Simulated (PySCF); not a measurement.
# C$_{3}$H$_{10}$Si$_{2}$: NMR shielding calculation

System: C$_{3}$H$_{10}$Si$_{2}$.
Method: GIAO PBE0/pcSseg-1 NMR shielding, non-relativistic, gas phase (PySCF 2.14.0).

The geometry comes from this level: GFN2-xTB, coordinate held. Figures and captions count atoms from 1; the log counts them from 0 in places.

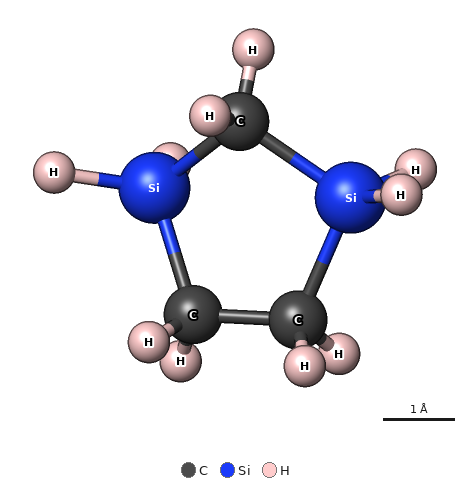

Figure 1. The structure (ball-and-stick view, seen at a tilt). Bond lengths as drawn: C–C 1.54 Å, C–H 1.09 Å, C–Si 1.90 to 1.91 Å and H–Si 1.47 Å.

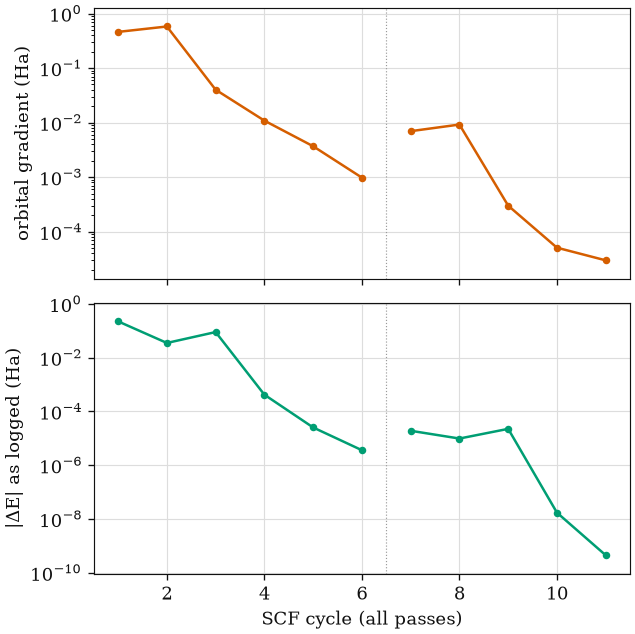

Figure 2. Convergence of the self-consistent field: orbital gradient and size of the energy change against the SCF cycle. The dotted line marks the change from a coarse to the final integration grid. The first 6 cycles use a coarse grid, the final grid takes over at cycle 7, and the field converges after 11 cycles in all.

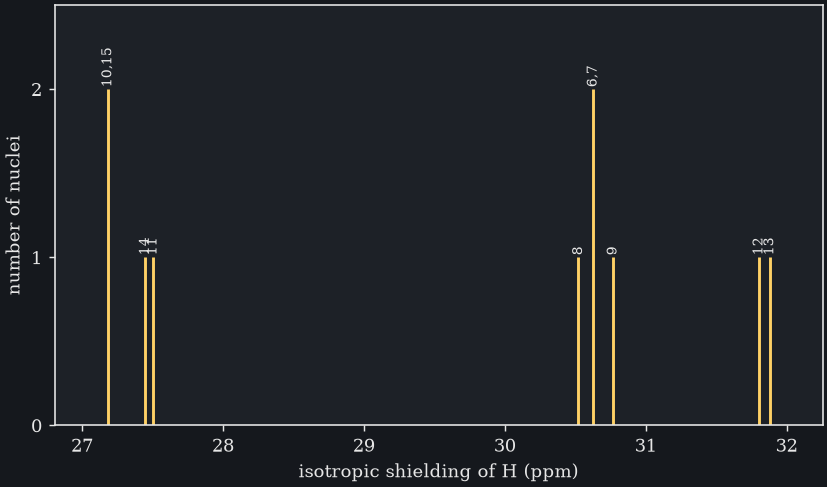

Figure 3. Isotropic shieldings of the hydrogen nuclei in this fixed geometry, labelled by atom number; shielding grows to the right, so chemical shift grows to the left. The least shielded is H10 (27.2 ppm), the most shielded H13 (31.9 ppm).

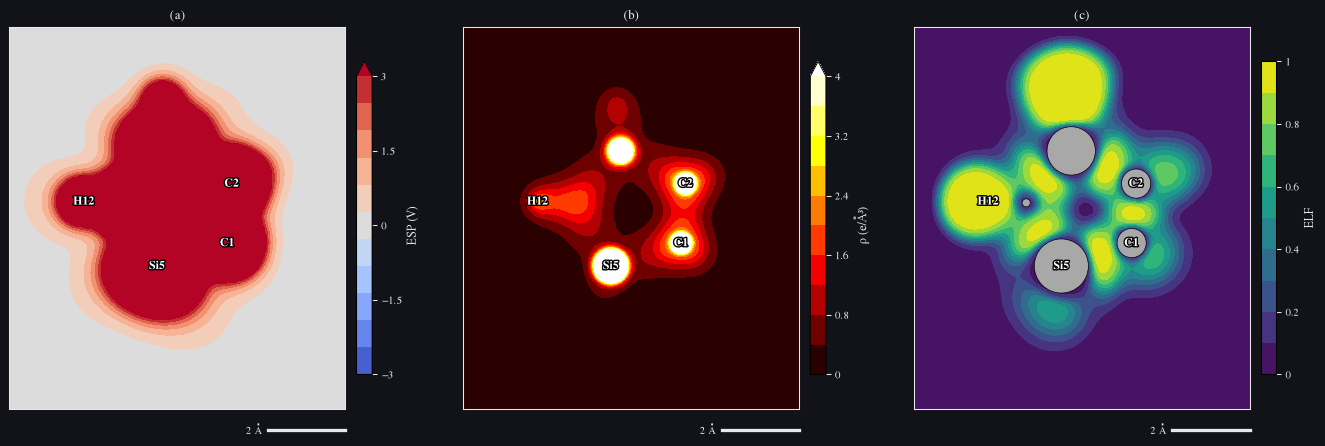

Figure 4. (a) electrostatic potential; (b) total electron density; (c) electron localisation function on the plane of atoms C2, C1 and Si5. Grey discs, where drawn, cover atomic cores. C–C (1.54 Å): ρ is about 1.5 e/Å³ halfway; the ELF peaks at about 0.95 between the atoms, which marks a shared electron pair. C–Si (1.91 Å): ρ at the midpoint is about 0.91 e/Å³; the ELF peaks at about 0.95 between the atoms, which marks a shared electron pair. The potential has no marked negative region in this plane.

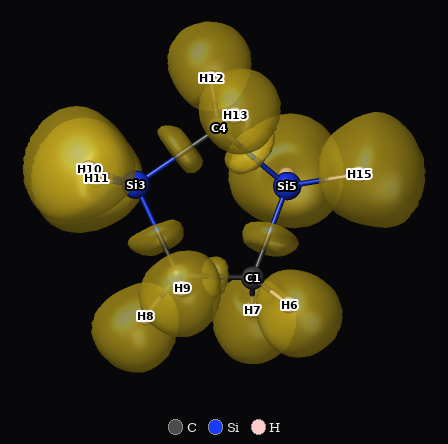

Figure 5. Isosurface of the electron localisation function at 0.85 (yellow), seen at a tilt. Core shells and regions of very low density are left out. The ELF exceeds this value in one region between bonded C–C atoms (shared pairs), four regions between bonded C–Si atoms (shared pairs) and ten regions around hydrogen nuclei. Values along some short contacts: C–Si (1.90 Å): the ELF peaks at about 0.95 between the atoms, which marks localised, shared-pair bonding.

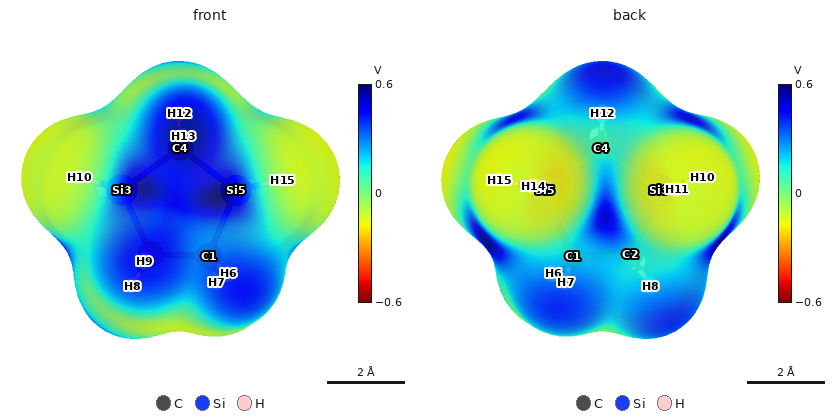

Figure 6. The electrostatic potential painted on the density surface at 0.001 e/bohr³, seen face on and from behind; the colour scale runs from red (negative) to blue (positive).

These pictures come from the run below.

**Input**
```
{"job": {"kind": "nmr", "xc": "PBE0", "basis": "pcSseg-1", "every": 2, "pop": false}, "charge": 0, "multiplicity": 1}
C     -1.449245     0.164884    -0.233333
C     -0.635566     1.184070     0.590377
Si     1.243754     0.883416     0.449234
C      1.234569    -0.984763     0.097509
Si    -0.371147    -1.277315    -0.876852
H     -2.284567    -0.206994     0.360744
H     -1.901520     0.672214    -1.086831
H     -0.901400     2.200447     0.300310
H     -0.918217     1.095570     1.641497
H      1.947896     1.251688     1.683719
H      1.820817     1.629922    -0.675885
H      2.117895    -1.318608    -0.439157
H      1.213784    -1.541376     1.032672
H     -0.135299    -1.146073    -2.320288
H     -0.981542    -2.585784    -0.609299
```

The first line tells a small driver script what to run in PySCF; the rest is the geometry in Å.

Command:
```bash
OMP_NUM_THREADS=1 python <driver script> task.json out
```

**Output**
```
coarse grid: 12712 points
cycle   1  E = -698.8174050796  dE =  2.236e-01  |g| = 4.604e-01  |ddm| = 3.393e+00
cycle   2  E = -698.7822016431  dE =  3.520e-02  |g| = 5.781e-01  |ddm| = 9.100e-01
cycle   3  E = -698.8716668105  dE = -8.947e-02  |g| = 4.009e-02  |ddm| = 5.847e-01
cycle   4  E = -698.8720854228  dE = -4.186e-04  |g| = 1.087e-02  |ddm| = 6.189e-02
cycle   5  E = -698.8721107175  dE = -2.529e-05  |g| = 3.688e-03  |ddm| = 1.496e-02
cycle   6  E = -698.8721143252  dE = -3.608e-06  |g| = 9.804e-04  |ddm| = 4.300e-03
final grid: 111200 points
cycle   7  E = -698.9013052801  dE = -1.905e-05  |g| = 6.970e-03  |ddm| = 1.905e-02
cycle   8  E = -698.9012954789  dE =  9.801e-06  |g| = 9.217e-03  |ddm| = 1.465e-02
cycle   9  E = -698.9013179439  dE = -2.246e-05  |g| = 3.001e-04  |ddm| = 8.574e-03
cycle  10  E = -698.9013179610  dE = -1.716e-08  |g| = 5.098e-05  |ddm| = 3.976e-04
cycle  11  E = -698.9013179615  dE = -4.476e-10  |g| = 2.988e-05  |ddm| = 8.457e-05
converged SCF energy = -698.9013179615

GIAO shielding tensors (ppm)
atom      isotropic    diamagn.    paramagn.     s11        s22        s33       span
  0 C      183.447     251.050     -67.603    163.245    181.891    205.206     41.960
  1 C      180.776     250.838     -70.063    160.294    181.033    201.000     40.706
  2 Si     375.889     880.091    -504.202    303.086    388.990    435.591    132.505
  3 C      198.441     257.261     -58.820    191.649    193.780    209.895     18.246
  4 Si     375.610     880.072    -504.462    302.401    386.603    437.826    135.425
  5 H       30.611      30.621      -0.010     24.409     28.516     38.908     14.500
  6 H       30.640      30.616       0.024     24.733     28.641     38.547     13.815
  7 H       30.522      30.270       0.252     24.607     28.374     38.586     13.979
  8 H       30.767      31.106      -0.339     24.749     28.842     38.710     13.960
  9 H       27.166      28.995      -1.829     23.425     24.719     33.354      9.929
 10 H       27.502      29.349      -1.847     23.866     25.185     33.454      9.588
 11 H       31.802      30.073       1.729     26.467     27.703     41.236     14.769
 12 H       31.879      31.378       0.501     26.698     28.128     40.812     14.114
 13 H       27.447      29.317      -1.870     23.676     25.272     33.393      9.718
 14 H       27.196      28.982      -1.786     23.403     24.889     33.296      9.893
```

**Key numbers**

- outcome: converged
- total energy: −698.901318 hartree
- HOMO: −7.90 eV
- LUMO: 0.71 eV
- dipole moment: 0.50 D
- isotropic shielding, C: 180.8 to 198.4 ppm
- isotropic shielding, Si: 375.6 to 375.9 ppm
- isotropic shielding, H: 27.2 to 31.9 ppm
- hardware: 1 CPU thread, shared host
- wall time: 17 s
- peak memory: 0.72 GiB

Hardware: one thread of Intel Xeon Platinum 8488C. The machine was shared with other jobs.
